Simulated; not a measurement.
# Grüneisen parameters and expansion of Sr2C (hypothetical, Fm-3m), part 2 of 3

Aim: how the vibrations of Sr2C (hypothetical) shift with volume, and the expansion that follows. The crystal structure is hypothetical: it was made by swapping elements on a known structure type.

DFT PBEsol, scalar-relativistic, plane waves, PAW.

So far. Step 2 (A first coarse run): The start is under -6.4 GPa at this level and looks like a metal on this mesh. Step 5 (Tight relaxation): The residual pressure is -5.2e-4 GPa, small enough for phonons.

### Step 6. Lattice dynamics at this volume, V/V0 1

The same q-mesh and k-mesh are kept at every volume, so that much of their error can cancel in the differences.

Input file input.yaml:

```yaml
crystal:
  lattice:
    - [0.0, 3.3075979524, 3.3075979524]
    - [3.3075979524, 0.0, 3.3075979524]
    - [3.3075979524, 3.3075979524, 0.0]
  atoms:
    - { symbol: Sr, position: [0.25, 0.25, 0.25] }
    - { symbol: Sr, position: [0.75, 0.75, 0.75] }
    - { symbol: C, position: [0.0, 0.0, 0.0] }
kpoints:
  mp_grid: { grid: [12, 12, 12] }
hamiltonian:
  xc: pbesol
scf:
  occupations: { method: methfessel_paxton, width: 0.15 }
output:
  eigenvalues: true
phonons:
  method: dfpt
  qmesh: [4, 4, 4]
  temperatures: { t_max: 1000, t_step: 50 }
  qpath:
    path:
      - [[0.0, 0.0, 0.0], [0.5, 0.0, 0.5], [0.625, 0.25, 0.625]]
      - [[0.375, 0.375, 0.75], [0.0, 0.0, 0.0], [0.5, 0.5, 0.5], [0.5, 0.25, 0.75], [0.5, 0.0, 0.5]]
    npoints: 10
```

Run with:

```console
dft run input.yaml --threads 4 --pin off --max-ram 8192MiB --backend cpu --events-out ev --progress --plain --runs-dir out
```

Numbers of over 12 decimals in the logs are rounded to 6 here.

Log:

```text
Warning: phonons: the dynamical matrix that this run interpolates holds no multipole term above the dipole-dipole one, and a site of this crystal is no centre of inversion, so its interpolated transverse optical and acoustic branches and sound speeds can stay off near Gamma, and the density of states and the thermodynamics with them. What a run solves at a wave vector of phonons.qpoints, Gamma apart, where the deck admits one, is free of this, and under fd what a larger phonons.supercell samples
[...]
Crystal: 3 atoms, lattice volume = 72.372 Å³
Basis set: ecut = 420 eV, 1411 PW (Γ), exchange–correlation on 64×64×64 points (8 copies of the dense FFT grid, shifted against one another)
Bands: 16, of which v1, the nominal top of the filled ones, is band 12 counted from 1 (11 counted from 0)
Symmetry: 48 space group operations
k-points: 72 of 1728
[...]
SCF iter   1: F=—  HF=-7229.381970 eV  |F-HF|=—  |Δ(HF+E_count)|=         —  Δρ=4.99e-3  dr2=2.63e-2  ethr=1.77e-3  ⟨swp⟩=9.0  Hψ=7558  notcnv=0
[...]
SCF iter  10: F=-7229.379987 eV  HF=-7229.379987 eV  |F-HF|=1.82e-12  |Δ(HF+E_count)|=  6.37e-12  S|Δr|=    0.00e0  Δρ=1.95e-8  dr2=2.32e-13  ethr=1.00e-12  ⟨swp⟩=6.0  Hψ=5327  notcnv=0
SCF 1 converged in 10 iterations: F = -7229.379987 eV  dr2 = 2.32e-13
[...]
SCF iter   5: F=-7229.379987 eV  HF=-7229.379987 eV  |F-HF|=0.00e0  |Δ(HF+E_count)|=  1.82e-12  S|Δr|=    0.00e0  Δρ=4.58e-8  dr2=1.87e-12  ethr=1.00e-12  ⟨swp⟩=3.6  Hψ=3147  notcnv=0
SCF 2 converged in 5 iterations: F = -7229.379987 eV  dr2 = 1.87e-12
phonons: the bands overlap, so this run is a metal and interpolates without the dipole-dipole term. If the crystal is really an insulator or semiconductor, its LO-TO splitting is missing
NSCF: frozen V_eff on 72 k-points
[...]
DFPT response loops at q = (0, 0, 0) (fractional): preconditioner auto → Kerker (q_TF=auto, 2.270 Å⁻¹) (partly filled bands, converged f_vac=0.000); β = 1.00, the filter's whole step (`scf.mixing.beta` (0.50) is not read by the response loops under this deck's `scf.mixing.preconditioner`; to damp them name `kerker` or `kerker_dos`, under which they read `scf.mixing.beta`, and type it under 1.00, their step now; both keys bind the ground state too); Broyden in place of MSR1
[...]
SCF converged after 10 iterations
[...]
Free energy (F): -7229.379987 eV
[...]
Internal energy: -7229.382702 eV  (E = F + TS)
E sigma→0 (E₀):  -7229.380666 eV
Entropy (-TS):   0.002715 eV (0.905 meV/atom)
Fermi energy:    8.635558 eV
[...]
--- Band table (eV; the first three rows and the last of 72) ---
  k-point 0: bands = [... 8 lower, 0.3577, 7.1255, 7.1255, 7.1255, 8.6417, 9.8741, 9.8741, 13.9601]
  k-point 1: bands = [... 8 lower, 0.4019, 6.9738, 7.1748, 7.1748, 8.9820, 9.9389, 9.9389, 13.6259]
  k-point 2: bands = [... 8 lower, 0.5197, 6.7664, 7.3159, 7.3159, 9.7236, 10.1291, 10.1291, 12.9589]
  k-point 71: bands = [... 8 lower, 1.0440, 7.5441, 7.5441, 8.5026, 8.7931, 11.3686, 11.3686, 12.6294]
--- Phonons (Γ-DFPT): 2 representative perturbations + reference (Σ response iterations 6) ---
  ASR residual: 6.935e-6 → 0.000e0 eV/Å²; symmetrization residual: 5.203e-7 eV/Å²
  ASR residual per site (eV/Å²): 6.68e-6 6.68e-6 6.93e-6
  Γ frequencies (cm⁻¹): 0.00 0.00 0.00 127.62 127.62 127.62 198.99 198.99 198.99
--- Phonons (arbitrary-q DFPT): 8 irreducible q on the 4×4×4 mesh ---
  q = [0.0000, 0.0000, 0.0000] (star 1, of the zone-centre solve; hermiticity 3.43e-7, symmetrization 1.27e-14): -0.00 -0.00 0.00 127.62 127.62 127.62 198.99 198.99 198.99
  q = [0.0000, 0.0000, 0.2500] (star 8, 2 solved perturbations on 936 of 1728 k-point pairs; hermiticity 2.84e-7, symmetrization 3.61e-9): 61.74 61.74 67.95 122.11 123.46 123.46 203.36 203.36 266.48
[...]
q = [0.0000, 0.2500, 0.2500] (star 6, 4 solved perturbations in 1608 linear systems a pass and spin channel, the states on 510 of 1728 k-point pairs; hermiticity 2.36e-7, symmetrization 2.45e-9): 30.57 30.57 88.43 114.88 126.10 126.10 200.21 200.21 275.46
[...]
sum rule: each row above includes the acoustic sum rule's correction from the zone centre's row sums; it moved no ω² by more than (0.40 cm⁻¹)²
  mesh force constants: q→R imaginary residual 7.91e-18; ASR residual 6.935e-6 → 0.000e0 eV/Å²; symmetrization residual 2.887e-15 eV/Å²
  interpolated dispersion: 62 rows × 9 modes
  density of states and harmonic sums: on the 16×16×16 q-mesh, interpolated from the force constants of a 4×4×4 supercell (no non-analytic term)
  largest difference from the sums on the solved wave vectors: F 2.71e-2 eV, S 3.30e-5 and C_V 5.94e-6 eV/K
  zero-point energy: 0.078693 eV/cell   skipped modes (ω ≤ 0): 23, of them read as no rigid motion or as one in doubt: 20 (1.179e-1 modes/cell left out, lowest -39.36 cm⁻¹)   left out of the sums: 1.32e-2 of the cell's modes: C_V's classical limit lies that fraction below 3 k_B per atom; for a crystal, a wire or a layer, F and S can be off by more, and a phonons.interpolated_qmesh denser along its periods is the remedy for the sampling
```

Elapsed: 4.3 min, on 4 threads of Intel Xeon Platinum 8375C at 2.90GHz (Ice Lake), shared host; peak memory 4.2 GiB.

This step gave:

```yaml
lowest_frequency_on_the_path: -39.36 cm⁻¹
point_group: m-3m
highest_frequency: 328.4 cm⁻¹
```

No LO-TO term. Phonon branches along the path, in cm⁻¹:

```csv
point,branch 1,branch 2,branch 3,branch 4,branch 5,branch 6,branch 7,branch 8,branch 9
Γ,0,0,0,128,128,128,199,199,199
X,-39,51,51,93,93,162,172,172,328
U,-21,68,71,117,126,161,166,232,311
jump to K,-21,68,71,117,126,161,166,232,311
Γ,0,0,0,128,128,128,199,199,199
L,96,100,100,116,116,126,192,192,319
W,-18,39,106,106,121,160,178,278,278
X,-39,51,51,93,93,162,172,172,328
```

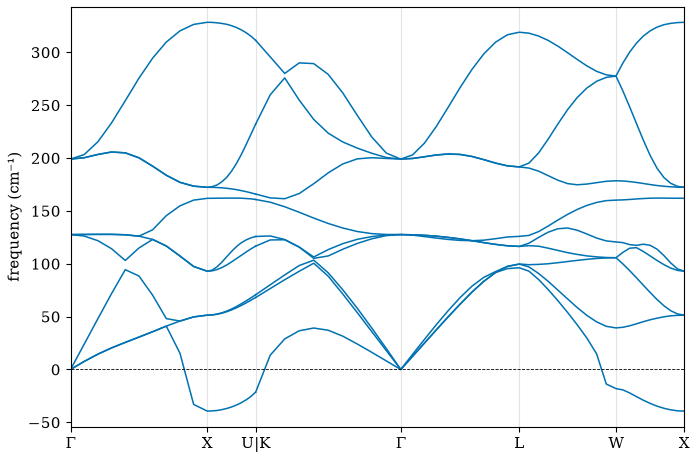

Phonon branches along the path.

The phonon density of states has structure finer than the step of the table below, so its rows give means over 20 cm⁻¹, whole bins alone (the curve runs from -37.5 to 328 cm⁻¹). Peaks (cm⁻¹: height): 97.5: 0.0560, 127.5: 0.113, 177.5: 0.0500, 302.5: 0.0327.

Tetrahedra on 16 16 16, mean over bins of 5 cm⁻¹. Phonon density of states against wavenumber; means over each step:

| wavenumber (cm⁻¹) | phonon density of states (1/cm⁻¹/cell) |
| --- | --- |
| -20 | 0.00337 |
| 0 | 0.00307 |
| 20 | 0.00888 |
| 40 | 0.0321 |
| 60 | 0.0380 |
| 80 | 0.0365 |
| 100 | 0.0385 |
| 120 | 0.0880 |
| 140 | 0.0336 |
| 160 | 0.0222 |
| 180 | 0.0336 |
| 200 | 0.0280 |
| 220 | 0.0167 |
| 240 | 0.0116 |
| 260 | 0.00955 |
| 280 | 0.00922 |
| 300 | 0.0268 |

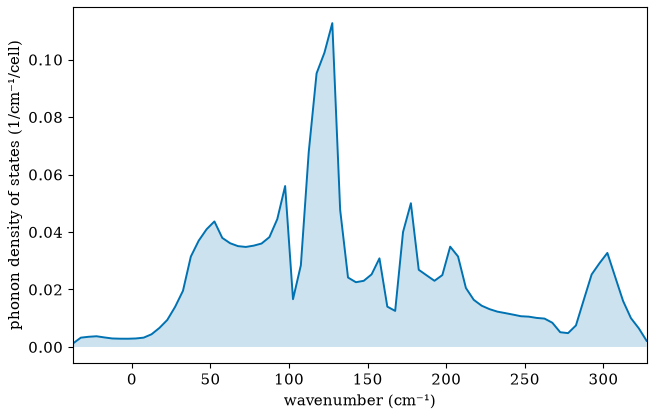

Phonon density of states against wavenumber.

The modes has structure finer than the step of the table below, so its rows give means over 20 cm⁻¹, whole bins alone (the curve runs from -48.3 to 347 cm⁻¹). Peaks (cm⁻¹: height): C 123.4: 0.00968, 175.7: 0.0346, 203.1: 0.0301, 230.4: 0.0141, 302.6: 0.0287; Sr 48.8: 0.0451, 81.1: 0.0419, 93.6: 0.0471, 123.4: 0.0954.

Phonopy on the run's constants, 15x15x15 mesh, Gaussian sigma 2.8 cm⁻¹. Table of modes by wavenumber; means over each step; values in 1/cm⁻¹/cell:

```csv
wavenumber (cm⁻¹),C,Sr
-20,0,0.00405
0,1.1e-5,0.00174
20,2.3e-4,0.00892
40,7.6e-4,0.0321
60,7.2e-4,0.0370
80,6.1e-4,0.0343
100,0.00224,0.0386
120,0.00769,0.0790
140,0.00173,0.0317
160,0.00434,0.0182
180,0.0259,0.00766
200,0.0255,0.00257
220,0.0156,0.00105
240,0.0111,4.9e-4
260,0.00888,3.1e-4
280,0.00968,2.9e-4
300,0.0256,5.4e-4
320,0.00934,8.6e-5
```

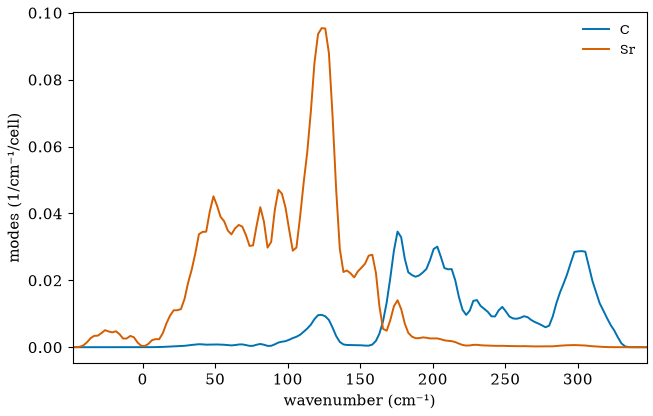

Modes, plotted against wavenumber.

No LO-TO term. Modes at Γ, with each element's share of the kinetic energy:

| mode | frequency (cm⁻¹) | symmetry | Sr % | C % |
| --- | --- | --- | --- | --- |
| 1 | 0.0 | T1u | 94 | 6 |
| 2 | 0.0 | T1u | 94 | 6 |
| 3 | 0.0 | T1u | 94 | 6 |
| 4 | 127.6 | T2g | 100 | 0 |
| 5 | 127.6 | T2g | 100 | 0 |
| 6 | 127.6 | T2g | 100 | 0 |
| 7 | 199.0 | T1u | 6 | 94 |
| 8 | 199.0 | T1u | 6 | 94 |
| 9 | 199.0 | T1u | 6 | 94 |

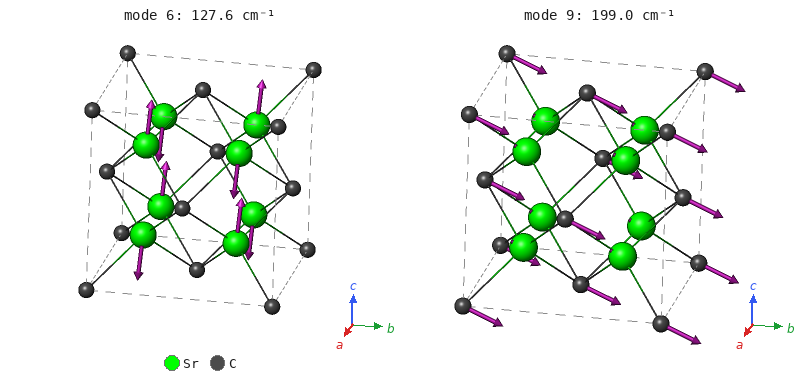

Displacement patterns of modes 6 and 9 at Γ; arrows are exaggerated. Some periodic images of atoms are drawn too.

The lowest solved frequency is -39.4 cm⁻¹, so the cell is unstable here and gives no valid free energy.

### Step 7. A cell at another volume, V/V0 1.015

Symmetry fixes every atom, so a single point at the scaled cell gives the energy and pressure of this member.

The cell differs from the one that the last finished run ended in (a 4.678 → 4.701 Å, b 4.678 → 4.701 Å, c 4.678 → 4.701 Å).

input.yaml, the sections that differ from step 6:

```yaml
crystal:
  lattice:
    - [0.0, 3.3240539345, 3.3240539345]
    - [3.3240539345, 0.0, 3.3240539345]
    - [3.3240539345, 3.3240539345, 0.0]
  atoms:
    - { symbol: Sr, position: [0.25, 0.25, 0.25] }
    - { symbol: Sr, position: [0.75, 0.75, 0.75] }
    - { symbol: C, position: [0.0, 0.0, 0.0] }
output:
  forces: true
  stress: true
  eigenvalues: true
# kpoints, hamiltonian, scf: as in step 6
# phonons: removed
```

Log:

```text
[...]
Crystal: 3 atoms, lattice volume = 73.457 Å³
Basis set: ecut = 420 eV, 1459 PW (Γ), exchange–correlation on 64×64×64 points (8 copies of the dense FFT grid, shifted against one another)
Bands: 16, of which v1, the nominal top of the filled ones, is band 12 counted from 1 (11 counted from 0)
Symmetry: 48 space group operations
[...]
k-points: 72 of 1728
[...]
SCF iter   1: F=—  HF=-7229.380107 eV  |F-HF|=—  |Δ(HF+E_count)|=         —  Δρ=4.88e-3  dr2=2.55e-2  ethr=1.77e-3  ⟨swp⟩=8.9  Hψ=7578  notcnv=0
[...]
SCF iter   7: F=-7229.378138 eV  HF=-7229.378138 eV  |F-HF|=2.22e-9  |Δ(HF+E_count)|=   4.31e-8  S|Δr|=    0.00e0  Δρ=2.15e-6  dr2=2.72e-9  ethr=4.17e-10  ⟨swp⟩=7.0  Hψ=6241  notcnv=0
SCF 1 converged in 7 iterations: F = -7229.378138 eV  dr2 = 2.72e-9
[...]
SCF converged after 7 iterations
[...]
Free energy (F): -7229.378138 eV
[...]
Internal energy: -7229.380093 eV  (E = F + TS)
E sigma→0 (E₀):  -7229.378627 eV
Entropy (-TS):   0.001954 eV (0.651 meV/atom)
Fermi energy:    8.482025 eV
[...]
--- Stress (GPa, compression-positive) ---
       -0.538742       0.000000       0.000000
       -0.000000      -0.538742      -0.000000
        0.000000       0.000000      -0.538742
  P = ⅓ Tr σ = -0.5387 GPa (-5.387 kbar)
--- Band table (eV; the first three rows and the last of 72) ---
  k-point 0: bands = [... 8 lower, 0.2294, 7.0098, 7.0098, 7.0098, 8.4461, 9.7298, 9.7298, 13.7449]
  k-point 1: bands = [... 8 lower, 0.2721, 6.8510, 7.0581, 7.0581, 8.7900, 9.7927, 9.7927, 13.4161]
  k-point 2: bands = [... 8 lower, 0.3860, 6.6352, 7.1958, 7.1958, 9.5302, 9.9778, 9.9778, 12.7577]
  k-point 71: bands = [... 8 lower, 0.8988, 7.3886, 7.3886, 8.3717, 8.6166, 11.1905, 11.1905, 12.4373]
```

Wall time 0.98 s (4 threads); peak memory 0.44 GiB.

This step gave:

| Quantity | Value |
| --- | --- |
| pressure | -0.5387 GPa |
| volume per atom | 24.49 Å³ |

The run ends at a pressure of -0.54 GPa.

### Step 8. Lattice dynamics at this volume, V/V0 1.015

The same q-mesh and k-mesh are kept at every volume, so that much of their error can cancel in the differences.

input.yaml, the sections that differ from step 7:

```yaml
output:
  eigenvalues: true
phonons:
  method: dfpt
  qmesh: [4, 4, 4]
  temperatures: { t_max: 1000, t_step: 50 }
  qpath:
    path:
      - [[0.0, 0.0, 0.0], [0.5, 0.0, 0.5], [0.625, 0.25, 0.625]]
      - [[0.375, 0.375, 0.75], [0.0, 0.0, 0.0], [0.5, 0.5, 0.5], [0.5, 0.25, 0.75], [0.5, 0.0, 0.5]]
    npoints: 10
# crystal, kpoints, hamiltonian, scf: as in step 7
```

Log:

```text
[...]
Crystal: 3 atoms, lattice volume = 73.457 Å³
Basis set: ecut = 420 eV, 1459 PW (Γ), exchange–correlation on 64×64×64 points (8 copies of the dense FFT grid, shifted against one another)
Bands: 16, of which v1, the nominal top of the filled ones, is band 12 counted from 1 (11 counted from 0)
Symmetry: 48 space group operations
k-points: 72 of 1728
[...]
k-point 71: bands = [... 8 lower, 0.8988, 7.3886, 7.3886, 8.3717, 8.6166, 11.1905, 11.1905, 12.4373]
[...]
ASR residual: 2.749e-5 → 0.000e0 eV/Å²; symmetrization residual: 5.037e-7 eV/Å²
  ASR residual per site (eV/Å²): 3.37e-6 3.37e-6 2.75e-5
  Γ frequencies (cm⁻¹): 0.00 0.00 0.00 126.65 126.65 126.65 185.93 185.93 185.93
--- Phonons (arbitrary-q DFPT): 8 irreducible q on the 4×4×4 mesh ---
[...]
interpolated dispersion: 62 rows × 9 modes
[...]
[key lines of the parts left out:]
SCF converged after 9 iterations
Free energy (F): -7229.378138 eV
Fermi energy:    8.482032 eV
```

The job ended after 4.3 min (4 threads; peak memory 4.3 GiB).

The lowest solved frequency is -42.1 cm⁻¹, so the cell is unstable here and gives no valid free energy. The highest zone-centre mode (no LO–TO term) moved by -6.6 % for a volume change of +1.5 %.

### Step 9. A cell at another volume, V/V0 0.985

Symmetry fixes every atom, so a single point at the scaled cell gives the energy and pressure of this member.

The cell differs from the one that the last finished run ended in (a 4.701 → 4.654 Å, b 4.701 → 4.654 Å, c 4.701 → 4.654 Å).

input.yaml, the sections that differ from step 8:

```yaml
crystal:
  lattice:
    - [0.0, 3.2909765766, 3.2909765766]
    - [3.2909765766, 0.0, 3.2909765766]
    - [3.2909765766, 3.2909765766, 0.0]
  atoms:
    - { symbol: Sr, position: [0.25, 0.25, 0.25] }
    - { symbol: Sr, position: [0.75, 0.75, 0.75] }
    - { symbol: C, position: [0.0, 0.0, 0.0] }
output:
  forces: true
  stress: true
  eigenvalues: true
# kpoints, hamiltonian, scf: as in step 8
# phonons: removed
```

Log:

```text
[...]
Crystal: 3 atoms, lattice volume = 71.286 Å³
Basis set: ecut = 420 eV, 1411 PW (Γ), exchange–correlation on 64×64×64 points (8 copies of the dense FFT grid, shifted against one another)
Bands: 16, of which v1, the nominal top of the filled ones, is band 12 counted from 1 (11 counted from 0)
Symmetry: 48 space group operations
[...]
k-points: 72 of 1728
[...]
P = ⅓ Tr σ = 0.5856 GPa (5.856 kbar)
--- Band table (eV; the first three rows and the last of 72) ---
  k-point 0: bands = [... 8 lower, 0.4897, 7.2440, 7.2440, 7.2440, 8.8427, 10.0220, 10.0220, 14.1809]
  k-point 1: bands = [... 8 lower, 0.5354, 7.0995, 7.2946, 7.2946, 9.1795, 10.0886, 10.0886, 13.8416]
  k-point 2: bands = [... 8 lower, 0.6572, 6.9009, 7.4392, 7.4392, 9.9224, 10.2843, 10.2843, 13.1658]
  k-point 71: bands = [... 8 lower, 1.1933, 7.7042, 7.7042, 8.6365, 8.9756, 11.5513, 11.5513, 12.8269]
[key lines of the parts left out:]
SCF converged after 7 iterations
Free energy (F): -7229.378034 eV
Fermi energy:    8.793761 eV
```

Wall time 0.99 s (4 threads); peak memory 0.44 GiB.

The run ends at a pressure of 0.59 GPa.

### Step 10. Phonons, V/V0 0.985

The same q-mesh and k-mesh are kept at every volume, so that much of their error can cancel in the differences.

input.yaml, the sections that differ from step 9:

```yaml
output:
  eigenvalues: true
phonons:
  method: dfpt
  qmesh: [4, 4, 4]
  temperatures: { t_max: 1000, t_step: 50 }
  qpath:
    path:
      - [[0.0, 0.0, 0.0], [0.5, 0.0, 0.5], [0.625, 0.25, 0.625]]
      - [[0.375, 0.375, 0.75], [0.0, 0.0, 0.0], [0.5, 0.5, 0.5], [0.5, 0.25, 0.75], [0.5, 0.0, 0.5]]
    npoints: 10
# crystal, kpoints, hamiltonian, scf: as in step 9
```

Log:

```text
[...]
Crystal: 3 atoms, lattice volume = 71.286 Å³
Basis set: ecut = 420 eV, 1411 PW (Γ), exchange–correlation on 64×64×64 points (8 copies of the dense FFT grid, shifted against one another)
Bands: 16, of which v1, the nominal top of the filled ones, is band 12 counted from 1 (11 counted from 0)
Symmetry: 48 space group operations
k-points: 72 of 1728
[...]
k-point 71: bands = [... 8 lower, 1.1933, 7.7042, 7.7042, 8.6365, 8.9756, 11.5514, 11.5514, 12.8269]
[...]
ASR residual: 4.827e-5 → 0.000e0 eV/Å²; symmetrization residual: 5.000e-7 eV/Å²
  ASR residual per site (eV/Å²): 3.27e-5 3.27e-5 4.83e-5
  Γ frequencies (cm⁻¹): 0.00 0.00 0.00 128.64 128.64 128.64 212.17 212.17 212.17
--- Phonons (arbitrary-q DFPT): 8 irreducible q on the 4×4×4 mesh ---
[...]
interpolated dispersion: 62 rows × 9 modes
[...]
[key lines of the parts left out:]
SCF converged after 9 iterations
Free energy (F): -7229.378034 eV
Fermi energy:    8.793776 eV
```

Elapsed: 4.2 min, on 4 threads; peak memory 4.2 GiB.

The lowest solved frequency is -36.3 cm⁻¹, so the cell is unstable here and gives no valid free energy. The highest zone-centre mode (no LO–TO term) moved by +6.6 % for a volume change of -1.5 %.

### Step 11. A cell at another volume, V/V0 1.03

Symmetry fixes every atom, so a single point at the scaled cell gives the energy and pressure of this member.

The cell differs from the one that the last finished run ended in (a 4.654 → 4.724 Å, b 4.654 → 4.724 Å, c 4.654 → 4.724 Å).

input.yaml, the sections that differ from step 10:

```yaml
crystal:
  lattice:
    - [0.0, 3.3403485769, 3.3403485769]
    - [3.3403485769, 0.0, 3.3403485769]
    - [3.3403485769, 3.3403485769, 0.0]
  atoms:
    - { symbol: Sr, position: [0.25, 0.25, 0.25] }
    - { symbol: Sr, position: [0.75, 0.75, 0.75] }
    - { symbol: C, position: [0.0, 0.0, 0.0] }
output:
  forces: true
  stress: true
  eigenvalues: true
# kpoints, hamiltonian, scf: as in step 10
# phonons: removed
```

Log:

```text
[...]
Crystal: 3 atoms, lattice volume = 74.543 Å³
Basis set: ecut = 420 eV, 1459 PW (Γ), exchange–correlation on 64×64×64 points (8 copies of the dense FFT grid, shifted against one another)
Bands: 16, of which v1, the nominal top of the filled ones, is band 12 counted from 1 (11 counted from 0)
Symmetry: 48 space group operations
[...]
k-points: 72 of 1728
[...]
P = ⅓ Tr σ = -1.0354 GPa (-10.354 kbar)
--- Band table (eV; the first three rows and the last of 72) ---
  k-point 0: bands = [... 8 lower, 0.1045, 6.8969, 6.8969, 6.8969, 8.2557, 9.5891, 9.5891, 13.5357]
  k-point 1: bands = [... 8 lower, 0.1458, 6.7308, 6.9441, 6.9441, 8.6035, 9.6502, 9.6502, 13.2119]
  k-point 2: bands = [... 8 lower, 0.2561, 6.5070, 7.0786, 7.0786, 9.3422, 9.8303, 9.8303, 12.5619]
  k-point 71: bands = [... 8 lower, 0.7574, 7.2375, 7.2375, 8.2435, 8.4461, 11.0171, 11.0171, 12.2504]
[key lines of the parts left out:]
SCF converged after 7 iterations
Free energy (F): -7229.372781 eV
Fermi energy:    8.332767 eV
```

It took 0.97 s on 4 threads; peak memory 0.45 GiB.

The run ends at a pressure of -1.04 GPa.

[end of part 2 of 3]

[Logs are printed without paths, hosts, clocks, repeated set-up lines and the standing remarks that a program may print on its own settings, such as how far it seeks lower states.]

[Hosts, paths, dates, database ids (printed as entryN), source tags and the programs' standing remarks are cut or masked in the printed files.]

[A step with changed settings may run another functional than the one named; its input shows which.]

[Pressures of single members of a volume series are the stress at the run's cutoff; with an incomplete basis they can lie off −dE/dV of the same runs, and they are not shown converged.]
